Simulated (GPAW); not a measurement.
## Mn2B (I4/mcm): the Mn K absorption edge

What does one-electron theory with a core hole give for the Mn K edge of Mn2B (I4/mcm)?

Program: GPAW 26.7.0. Level of theory: X-ray absorption from dipole matrix elements to empty bands, plane-wave PAW LDA. Results are calculated unless marked as measured.

## 1. Starting point

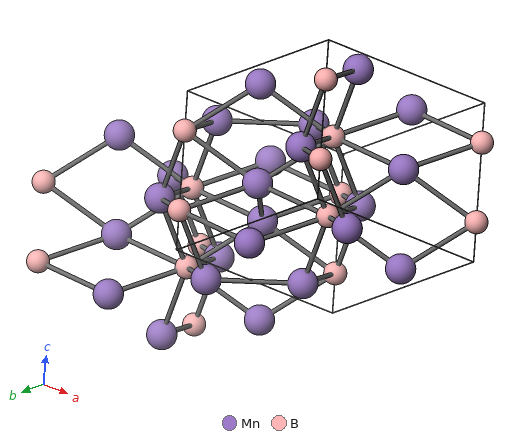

The starting structure, seen from a free direction (manganese light purple, boron pink). 1×2×1 cells are drawn. This picture shows the conventional cell, with its axes. Some periodic images of atoms are drawn too.

## 2. The field without a hole

The ground state comes first: it tells whether the system has a gap, which decides how the excited electron is treated.

Contents of scf.py:

```python
import numpy as np
from ase import Atoms
from ase.parallel import parprint, paropen
from gpaw import GPAW, PW, FermiDirac, Mixer, MixerDif, setup_paths
from gpaw.test import gen
setup_paths.insert(0, '.')
gen('Mn', name='nch1s', xcname='LDA', corehole=(1, 0, 0), write_xml=True)
from gpaw.mpi import world
world.barrier()

atoms = Atoms('Mn4B2',
    cell=[[-2.574, 2.574, 2.104],
     [2.574, -2.574, 2.104],
     [2.574, 2.574, -2.104]],
    scaled_positions=[[0.837, 0.663, 0.5],
     [0.337, 0.837, 0.174],
     [0.163, 0.337, 0.5],
     [0.663, 0.163, 0.826],
     [0.75, 0.75, 0],
     [0.25, 0.25, 0]],
    magmoms=[4.0, 4.0, 4.0, 4.0, 0.0, 0.0],
    pbc=True)
atoms.calc = calc = GPAW(legacy_gpaw=True, mode=PW(430, force_complex_dtype=True), xc='LDA', setups={0: 'nch1s'},
    kpts={'size': (8, 8, 8), 'gamma': True}, occupations=FermiDirac(0.05),
    charge=0, mixer=MixerDif(0.05, 8, 50), maxiter=150,
    convergence={'density': 0.0001, 'eigenstates': 1e-6}, txt='scf.txt')
energy = atoms.get_potential_energy() + calc.get_reference_energy()
ef = calc.get_fermi_level()
out = dict(energy=energy, fermi=ef, forces=atoms.get_forces().tolist(), magmoms=atoms.get_magnetic_moments().tolist())
parprint(f'all-electron energy {energy:.4f} eV, Fermi level {ef:.4f} eV')
ev = np.array([[calc.get_eigenvalues(k, s) for k in range(len(calc.get_ibz_k_points()))] for s in range(calc.get_number_of_spins())])
out['homo'], out['lumo'], out['counts'] = ev[ev < ef].max(), ev[ev > ef].min(), sorted(set((ev < ef).sum((0, 2)).tolist()))
out['filled'] = (ev[:, 0] < ef).sum(1).tolist()
import json
with paropen('out.json', 'w') as f:
    json.dump(out, f)
```

Command:

```console
$ OMP_NUM_THREADS=1 mpirun -n 4 gpaw python scf.py
```

Numbers of over 12 decimals in the logs are rounded to 6 here.

Log:

```text
Input parameters:
  convergence: {density: 0.0001,
                eigenstates: 1e-06}
  kpts: {gamma: True,
         size: (8, 8, 8)}
  maxiter: 150
  mixer: {backend: pulay,
          beta: 0.05,
          method: difference,
          nmaxold: 8,
          weight: 50}
  mode: {ecut: 430.0,
         force_complex_dtype: True,
         name: pw}
  occupations: {fixmagmom: False,
                name: fermi-dirac,
                width: 0.05}
  setups: {0: nch1s}

Initialize ...

[... PAW data sets ...]

Reference energy: -127147.116464  # eV

Spin-polarized calculation.
Initial magnetic moment: 16.000000

[... convergence settings ...]
Symmetries present (total): 2
  [... symmetry matrices ...]

512 k-points: 8 x 8 x 8 Monkhorst-Pack grid + [1/16,1/16,1/16]
150 k-points in the irreducible part of the Brillouin zone
       k-points in crystal coordinates                weights
   0:     0.00000000    0.00000000    0.00000000          1/512
   1:     0.00000000    0.00000000    0.12500000          2/512
   2:     0.00000000    0.00000000    0.25000000          2/512
   3:     0.00000000    0.00000000    0.37500000          2/512
   4:     0.00000000    0.00000000    0.50000000          1/512
   5:     0.12500000   -0.12500000   -0.37500000          2/512
   6:     0.12500000   -0.12500000   -0.25000000          2/512
   7:     0.12500000   -0.12500000   -0.12500000          2/512
   8:     0.12500000   -0.12500000    0.00000000          2/512
   9:     0.12500000   -0.12500000    0.12500000          2/512
          ...
 149:     0.50000000    0.50000000    0.50000000          1/512

Wave functions: Plane wave expansion
  Cutoff energy: 430.000 eV
  Number of coefficients (min, max): 1115, 1151
  Pulay-stress correction: 0.000000 eV/Ang^3 (de/decut=0.000000)
  Using FFTW library
  Wavefunction extrapolation:
    Improved wavefunction reuse through dual PAW basis

Occupation numbers: Fermi-Dirac:
  width: 0.0500  # eV

Eigensolver
   Davidson(niter=2)

Densities:
  Coarse grid: 21*21*21 grid
  Fine grid: 42*42*42 grid
  Total Charge: 0.000000

Density mixing:
  Method: difference
  Backend: pulay
  Linear mixing parameter: 0.05
  old densities: 8
  Width of damping distribution: 1.1
  Damping of long wavelength oscillations: 50

[... Hamiltonian set-up ...]
Number of atoms: 6
Number of atomic orbitals: 60
Number of bands in calculation: 54
Number of valence electrons: 66
Bands to converge: occupied

... initialized

Initializing position-dependent things.

Density initialized from atomic densities
Creating initial wave functions:
  54 bands from LCAO basis set

        B  Mn

        B  Mnn
            Mn

Atomic positions and initial magnetic moments

Positions:
   0 Mn     0.839124    1.734876    2.104000    ( 0.0000,  0.0000,  4.0000)
   1 Mn     1.734876   -0.839124    2.104000    ( 0.0000,  0.0000,  4.0000)
   2 Mn     1.734876    0.839124    0.000000    ( 0.0000,  0.0000,  4.0000)
   3 Mn     0.839124    3.413124    0.000000    ( 0.0000,  0.0000,  4.0000)
   4 B      0.000000    0.000000    3.156000    ( 0.0000,  0.0000,  0.0000)
   5 B      0.000000    0.000000    1.052000    ( 0.0000,  0.0000,  0.0000)

Unit cell:
           periodic     x           y           z      points  spacing
  1. axis:    yes   -2.574000    2.574000    2.104000    21     0.1551
  2. axis:    yes    2.574000   -2.574000    2.104000    21     0.1551
  3. axis:    yes    2.574000    2.574000   -2.104000    21     0.1733

  Lengths:   4.204494   4.204494   4.204494
  Angles:  104.502197 104.502197 119.944821

Effective grid spacing dv^(1/3) = 0.1819

iter:   1   -58.008321                   +16.0305
iter:   2   -59.954503   -0.86  -1.51    +11.0334
iter:   3   -60.773782   -1.81  -1.54    +5.8745
iter:   4   -60.560780   -2.32  -1.60    +4.1569
iter:   5   -60.568904   -2.68  -1.76    +2.7607
iter:   6   -60.712226   -3.08  -1.92    +1.5214
iter:   7   -60.757268   -3.06  -2.27    +0.2853
iter:   8   -60.756368   -4.62  -2.90    +0.2711
iter:   9   -60.755699c  -4.94  -3.01    +0.2274
iter:  10   -60.755448c  -5.30  -3.13    +0.2087
iter:  11   -60.756234c  -4.89  -3.79    +0.0049
iter:  12   -60.756189c  -6.24c -3.99    -0.0105
iter:  13   -60.756186c  -7.50c -4.36c   -0.0073

Converged after 13 iterations.

Dipole moment: (0.000001, -0.000001, -0.000004) |e|*Ang

Total magnetic moment: (0.000000, 0.000000, -0.007294)
Local magnetic moments:
   0 Mn ( 0.000000,  0.000000, -0.001852)
   1 Mn ( 0.000000,  0.000000, -0.001856)
   2 Mn ( 0.000000,  0.000000, -0.001854)
   3 Mn ( 0.000000,  0.000000, -0.001856)
   4 B  ( 0.000000,  0.000000,  0.000022)
   5 B  ( 0.000000,  0.000000,  0.000022)

Energy contributions relative to reference atoms: (reference = -127147.116464)

Kinetic:        -17.738745
Potential:      +11.960284
External:        +0.000000
XC:             -55.758787
Entropy (-ST):   -0.050086
Local:           +0.806105
SIC:             +0.000000
--------------------------
Free energy:    -60.781229
Extrapolated:   -60.756186

Spin contamination: 0.000330 electrons
Showing only first 2 kpts
                      Up                     Down
 Kpt  Band  Eigenvalues  Occupancy  Eigenvalues  Occupancy
  0    31     10.00534    0.99999     10.00331    0.99999
  0    32     10.00537    0.99999     10.00333    0.99999
  0    33     10.58483    0.39545     10.58236    0.40731
  0    34     10.97615    0.00026     10.97450    0.00027

  1    31      9.82566    1.00000      9.82368    1.00000
  1    32      9.93153    1.00000      9.92950    1.00000
  1    33     10.73317    0.03257     10.73068    0.03418
  1    34     10.96364    0.00034     10.96199    0.00035

Fermi level: 10.56361

No gap
No difference between direct/indirect transitions

Forces in eV/Ang:
  0 Mn   -0.19162    0.19162    0.00000
  1 Mn    0.19170    0.19170    0.00000
  2 Mn    0.19160   -0.19160    0.00000
  3 Mn   -0.19171   -0.19170    0.00000
  4 B     0.00000   -0.00000    0.00001
  5 B     0.00000   -0.00000   -0.00001
Scalar-relativistic atomic LDA calculation for Mn (Manganese, Z=25)
Core hole in 1s state (1s occupation: 2.0)
600 radial gridpoints.
|------------------------------------------------|
|------------------------------------------------|
[... the atom generator's iteration count ...]

Energy contributions:
-------------------------
Kinetic:    +1167.899392
XC:           -49.721188
Potential:  -2274.145488
-------------------------
Total:      -1155.967283

state      eigenvalue         ekin         rmax
-----------------------------------------------
1s^2.0 :  -235.654231   306.862693        0.040
2s^2.0 :   -27.269400    55.338432        0.233
2p^6.0 :   -23.144030    54.021996        0.188
3s^2.0 :    -3.137901    11.952102        0.736
3p^6.0 :    -2.002579    10.379009        0.751
3d^5.0 :    -0.257567     6.192382        0.757
4s^2.0 :    -0.194105     1.112499        2.490
4p^0.0 :    -0.054042     0.531337        3.391
-----------------------------------------------
(units: Bohr and Hartree)

Generating PAW setup
Kinetic energy of the core from tauc = 1056.042781882896
Cutoffs:
rc(s)=2.410
rc(p)=2.420
rc(d)=2.150
rc(vbar)=2.350
rc(comp)=2.290
rc(nct)=2.420

Kinetic energy of the core states: 1048.534225
Charge: 0.0
Core electrons: 10.0
Valence electrons: 15.0
Pseudo-core charge: 0.000000
Shape function alpha=1.907
Pseudo-electron charge 4.612870
state    eigenvalue         norm
--------------------------------
3s(2) :    -3.137901     0.111894
4s(2) :    -0.194105     1.047649
3p(6) :    -2.002579     0.093479
4p(0) :    -0.054042     0.998675
3d(5) :    -0.257567     0.346582
*d    :     0.742433
--------------------------------

Diagonalizing with gridspacing h=0.050

state   all-electron     PAW
-------------------------------
3s:      -3.137901    -3.138225
3p:      -2.002579    -2.003494
3d:      -0.257567    -0.258868
*f:                    0.069536
-------------------------------
all-electron energy -127207.8727 eV, Fermi level 10.5636 eV
```

Wall time 100 s (4 MPI ranks of Intel Xeon Platinum 8488C (Sapphire Rapids), shared host); peak memory 0.37 GiB.

The mesh shows no gap, so the system is treated as a metal and the core electron is put at the Fermi level (neutral cell).

## 3. Spectrum without a core hole, Mn atom 1

Without a hole the spectrum is the empty density of states of the right symmetry on the absorber, weighted by matrix elements. It needs only the small cell and serves as the baseline. The data set with a hole of occupation 0 only carries the core orbital.

The absorber has 4 B at 2.20 Å, 3 Mn at 2.37 to 2.46 Å and 8 Mn at 2.69 to 2.73 Å (15-fold, site symmetry m2m).

Contents of xas.py:

```python
import numpy as np
from ase import Atoms
from ase.parallel import parprint, paropen
from gpaw import GPAW, PW, FermiDirac, Mixer, MixerDif, setup_paths
from gpaw.test import gen
setup_paths.insert(0, '.')
gen('Mn', name='nch1s', xcname='LDA', corehole=(1, 0, 0), write_xml=True)
from gpaw.mpi import world
world.barrier()

atoms = Atoms('Mn4B2',
    cell=[[-2.574, 2.574, 2.104],
     [2.574, -2.574, 2.104],
     [2.574, 2.574, -2.104]],
    scaled_positions=[[0.837, 0.663, 0.5],
     [0.337, 0.837, 0.174],
     [0.163, 0.337, 0.5],
     [0.663, 0.163, 0.826],
     [0.75, 0.75, 0],
     [0.25, 0.25, 0]],
    magmoms=[4.0, 4.0, 4.0, 4.0, 0.0, 0.0],
    pbc=True)
atoms.calc = calc = GPAW(legacy_gpaw=True, mode=PW(430, force_complex_dtype=True), xc='LDA', setups={0: 'nch1s'},
    kpts={'size': (10, 10, 10), 'gamma': True}, occupations=FermiDirac(0.1),
    charge=0, mixer=MixerDif(0.05, 8, 50), maxiter=150,
    convergence={'density': 0.0001, 'eigenstates': 1e-6}, txt='scf.txt')
energy = atoms.get_potential_energy() + calc.get_reference_energy()
ef = calc.get_fermi_level()
out = dict(energy=energy, fermi=ef, forces=atoms.get_forces().tolist(), magmoms=atoms.get_magnetic_moments().tolist())
parprint(f'all-electron energy {energy:.4f} eV, Fermi level {ef:.4f} eV')
ev = np.array([[calc.get_eigenvalues(k, s) for k in range(len(calc.get_ibz_k_points()))] for s in range(calc.get_number_of_spins())])
out['homo'], out['lumo'], out['counts'] = ev[ev < ef].max(), ev[ev > ef].min(), sorted(set((ev < ef).sum((0, 2)).tolist()))
out['filled'] = (ev[:, 0] < ef).sum(1).tolist()

from ase.units import Ha
from gpaw.xas import dipole_matrix_elements
nb = int(calc.get_number_of_electrons() / 2) + 56
top = nb
nscf = calc.fixed_density(kpts={'size': (5, 5, 5), 'gamma': True},
    convergence={'eigenstates': 1.0}, txt='nscf.txt')
nscf.diagonalize_full_hamiltonian(nbands=nb)
cell = atoms.cell.array
ops = [cell.T @ U.T @ np.linalg.inv(cell.T) for U in nscf.wfs.kd.symmetry.op_scc]
E = np.arange(-25, 34, 0.1)
fwhm = np.interp(E, [4, 25], [1.16, 3.5])
Y, X, zero, highest = 0, 0, 1e9, 1e9
for spin in range(nscf.get_number_of_spins()):
    wfs = nscf.wfs
    mine = wfs.bd.get_slice()  # this rank's bands
    A = dipole_matrix_elements(wfs.setups[0])
    eps = np.zeros((wfs.kd.nibzkpts, nb))
    d = np.zeros((3, A.shape[1], wfs.kd.nibzkpts, nb), complex)
    for kpt in wfs.kpt_u:
        if kpt.s == spin and 0 in kpt.P_ani:
            eps[kpt.k, mine] = kpt.eps_n * Ha
            d[:, :, kpt.k, mine] = (kpt.weight * wfs.nspins / 2) ** 0.5 * np.inner(A, kpt.P_ani[0])
    world.sum(eps)
    world.sum(d)
    T = np.einsum('amkn,bmkn->abkn', d, d.conj()).real
    T = sum(np.einsum('ai,ijkn,bj->abkn', R, T, R) for R in ops) / len(ops)
    empty = eps > ef
    zero, highest = min(zero, eps[empty].min()), min(highest, eps[:, top - 1].min())
    lines = [(eps, T, empty)] if spin == 0 else lines + [(eps, T, empty)]
for eps, T, empty in lines:
    f = np.einsum('aakn->akn', T).reshape(3, -1)
    x = eps.ravel() - zero
    w = np.interp(x, E, fwhm) / 2.35482
    g = np.exp(-0.5 * ((E[:, None] - x) / w) ** 2) / (w * (2 * np.pi) ** 0.5)
    Y = Y + (f * empty.ravel()) @ g.T
    X = X + (f * ~empty.ravel()) @ g.T
out.update(E=E.round(2).tolist(), xas=Y.tolist(), xes=X.tolist(), zero=zero, valid=highest - zero, nk=len(eps), nb=nb)
for i in range(0, len(E), 10):
    parprint(f'{E[i]:7.2f}', *(f'{v:10.3e}' for v in Y[:, i]))
import json
with paropen('out.json', 'w') as f:
    json.dump(out, f)
```

Command:

```console
$ OMP_NUM_THREADS=1 mpirun -n 4 gpaw python xas.py
```

Log:

```text
Input parameters:
  convergence: {density: 0.0001,
                eigenstates: 1e-06}
  kpts: {gamma: True,
         size: (10, 10, 10)}
  maxiter: 150
  mixer: {backend: pulay,
          beta: 0.05,
          method: difference,
          nmaxold: 8,
          weight: 50}
  mode: {ecut: 430.0,
         force_complex_dtype: True,
         name: pw}
  occupations: {fixmagmom: False,
                name: fermi-dirac,
[...]
3s:      -3.137901    -3.138225
3p:      -2.002579    -2.003494
3d:      -0.257567    -0.258868
*f:                    0.069536
-------------------------------
all-electron energy -127207.8707 eV, Fermi level 10.5573 eV
 -25.00 2.485e-254 2.485e-254 9.289e-255
 -24.00 1.451e-244 1.451e-244 5.486e-245
 -23.00 5.413e-235 5.413e-235 2.075e-235
 -22.00 1.290e-225 1.290e-225 5.028e-226
[...]
32.00  5.589e-07  5.589e-07  4.640e-07
  33.00  5.241e-07  5.241e-07  4.516e-07
[key lines of the parts left out:]
Converged after 12 iterations.
Dipole moment: (-0.000002, 0.000002, 0.000005) |e|*Ang
Free energy:    -60.859784
Fermi level: 10.55726
```

Elapsed: 3.9 min, on 4 MPI ranks; peak memory 0.66 GiB.

The Mn K spectrum, Mn atom 1, no core hole (energy from the lowest empty level; intensity scaled to a mean of 1 over the first 20 eV; polarised curves are means over the symmetry-equivalent atoms):

```
E (eV)  isotropic  ε ⊥ c  ε ∥ c
  -2.0       0.00   0.00   0.00
  -0.5       0.04   0.04   0.03
   1.0       0.39   0.41   0.33
   2.5       0.49   0.50   0.46
   4.0       0.45   0.39   0.55
   5.5       0.52   0.61   0.33
   7.0       0.46   0.54   0.30
   8.5       0.47   0.54   0.32
  10.0       0.81   0.75   0.92
  11.5       1.27   1.21   1.39
  13.0       1.36   1.20   1.70
  14.5       1.67   1.46   2.10
  16.0       1.81   1.80   1.84
  17.5       1.66   1.82   1.35
  19.0       1.73   1.84   1.49
  20.5       1.70   1.79   1.53
  22.0       1.35   1.36   1.32
  23.5       1.01   0.97   1.09
  25.0       0.94   0.93   0.97
  26.5       0.98   1.02   0.88
  28.0       1.00   1.06   0.86
  29.5       1.04   1.07   0.99
  31.0       1.09   1.13   1.01
```

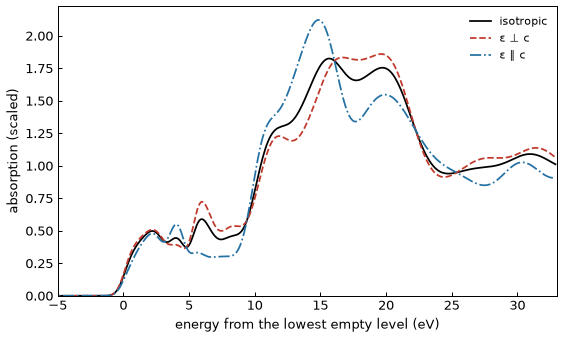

The Mn K edge, Mn atom 1, no core hole: main maxima at 6.0, 15.7 and 19.7 eV.

Main maxima below 30 eV (height): 2.2 eV (0.50), 6.0 eV (0.59), 15.7 eV (1.83) and 19.7 eV (1.75). A K edge sees empty p states. The weak features of the first eV are p character mixed into the empty d bands; the main 4p edge lies above them.

The same matrix elements for filled bands give the Mn K emission of Mn atom 1 (ground-state approximation; energy from the lowest empty level, largest value 1):

```
E (eV)  emission
 -24.0      0.00
 -22.5      0.00
 -21.0      0.00
 -19.5      0.00
 -18.0      0.00
 -16.5      0.00
 -15.0      0.00
 -13.5      0.00
 -12.0      0.00
 -10.5      0.12
  -9.0      0.15
  -7.5      0.10
  -6.0      0.22
  -4.5      0.35
  -3.0      0.98
  -1.5      0.39
   0.0      0.08
   1.5      0.00
   3.0      0.00
```

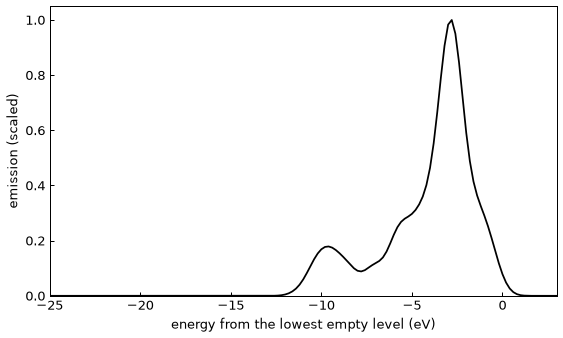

X-ray emission from the filled bands.

Emission maxima: -9.6 eV (0.18) and -2.8 eV (1.00).

## 4. Reference energy of the supercell

The photon energy needs a difference of total energies, so the cell and mesh of the coming hole run are first run without a hole.

scf.py, as its differences from that of step 2:

```diff
@@ -10,16 +10,28 @@
 
-atoms = Atoms('Mn4B2',
-    cell=[[-2.574, 2.574, 2.104],
-     [2.574, -2.574, 2.104],
-     [2.574, 2.574, -2.104]],
-    scaled_positions=[[0.837, 0.663, 0.5],
-     [0.337, 0.837, 0.174],
-     [0.163, 0.337, 0.5],
-     [0.663, 0.163, 0.826],
-     [0.75, 0.75, 0],
-     [0.25, 0.25, 0]],
-    magmoms=[4.0, 4.0, 4.0, 4.0, 0.0, 0.0],
+atoms = Atoms('Mn12B6',
+    cell=[[0, 5.148, 0],
+     [5.148, 0, 0],
+     [-2.574, -2.574, -6.312]],
+    scaled_positions=[[0.17033333, 0.99633333, 0.66666667],
+     [0.837, 0.663, 0],
+     [0.50366667, 0.32966667, 0.33333333],
+     [0.67033333, 0.17033333, 0.66666667],
+     [0.337, 0.837, 0],
+     [0.00366667, 0.50366667, 0.33333333],
+     [0.163, 0.337, 0],
+     [0.82966667, 0.00366667, 0.33333333],
+     [0.49633333, 0.67033333, 0.66666667],
+     [0.663, 0.163, 0],
+     [0.32966667, 0.82966667, 0.33333333],
+     [0.99633333, 0.49633333, 0.66666667],
+     [0.75, 0.75, 0.5],
+     [0.41666667, 0.41666667, 0.83333333],
+     [0.08333333, 0.08333333, 0.16666667],
+     [0.91666667, 0.91666667, 0.83333333],
+     [0.58333333, 0.58333333, 0.16666667],
+     [0.25, 0.25, 0.5]],
+    magmoms=[4.0, 4.0, 4.0, 4.0, 4.0, 4.0, 4.0, 4.0, 4.0, 4.0, 4.0, 4.0, 0.0, 0.0, 0.0, 0.0, 0.0, 0.0],
     pbc=True)
 atoms.calc = calc = GPAW(legacy_gpaw=True, mode=PW(430, force_complex_dtype=True), xc='LDA', setups={0: 'nch1s'},
-    kpts={'size': (8, 8, 8), 'gamma': True}, occupations=FermiDirac(0.05),
+    kpts={'size': (4, 4, 4), 'gamma': True}, occupations=FermiDirac(0.1),
     charge=0, mixer=MixerDif(0.05, 8, 50), maxiter=150,
```

Command:

```console
$ OMP_NUM_THREADS=1 mpirun -n 4 gpaw python scf.py
```

Log:

```text
Input parameters:
  convergence: {density: 0.0001,
                eigenstates: 1e-06}
  kpts: {gamma: True,
         size: (4, 4, 4)}
  maxiter: 150
  mixer: {backend: pulay,
          beta: 0.05,
          method: difference,
          nmaxold: 8,
          weight: 50}
  mode: {ecut: 430.0,
         force_complex_dtype: True,
         name: pw}
  occupations: {fixmagmom: False,
                name: fermi-dirac,
[...]
4s(2) :    -0.194105     1.047649
3p(6) :    -2.002579     0.093479
4p(0) :    -0.054042     0.998675
3d(5) :    -0.257567     0.346582
*d    :     0.742433
--------------------------------

Diagonalizing with gridspacing h=0.050

state   all-electron     PAW
-------------------------------
3s:      -3.137901    -3.138225
3p:      -2.002579    -2.003494
3d:      -0.257567    -0.258868
*f:                    0.069536
-------------------------------
all-electron energy -381623.5851 eV, Fermi level 10.5560 eV
[key lines of the parts left out:]
Converged after 16 iterations.
Dipole moment: (-0.000000, -0.000000, -0.000000) |e|*Ang
Free energy:   -182.560645
Fermi level: 10.55602
```

The job ended after 4.9 min (4 MPI ranks; peak memory 0.7 GiB; 20 min of CPU time).

Reference energy: -381623.585 eV with the cores included.

(Part 1 of 3 ends here.)

[Banner, clock and machine lines of the logs are left out without a mark of their own.]

[Logs are printed without paths, hosts, clocks, repeated set-up lines and the standing remarks that a program may print on its own settings, such as how far it seeks lower states.]

[Hosts, paths, dates, database ids (printed as entryN), source tags and the programs' standing remarks are cut or masked in the printed files.]

[Lists of maxima count a maximum above −3 eV only where it reaches 4 % of the highest in the window and stands out from its surroundings by 2 % of it (1.5 % where it reaches 55 %); shoulders and weaker maxima are passed over, and of the rest the first, up to two pre-edge ones and the few strongest are named.]
